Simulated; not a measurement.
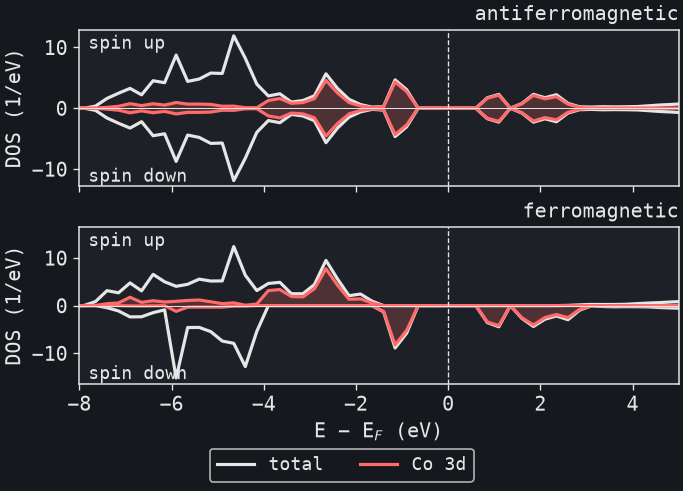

Spin-resolved densities of states of KCoF₃, space group Pm-3m (No. 221), 10 atoms in the cell, in two magnetic states on the same cell (spin down negative; each from its own Fermi level). Computed with an electronic-structure code: DFT with r2SCAN, PAW plane waves, spin-polarised, 6×6×3 k mesh, 500 eV cutoff.

**How does the magnetic order change the electronic structure?**

Antiferromagnetic: net moment 0.0 μB, local moments 6.0 μB in all, gap 1.59 eV; ferromagnetic: net moment 6.0 μB, local moments 6.1 μB in all, gap 1.53 eV.

**Which of these states is lowest in energy?**

The two lowest lie within 3 meV an atom, the antiferromagnetic one lower, which is too close to call at this level.

The structure was built from a prototype or by substitution, so it need not be a known phase.

Timing: of two timed runs behind this (inputs of 10 atoms), the shorter took 2.7 min of wall time and the longer 3.3 min, on 2 threads (processor not recorded). The program was a development build.
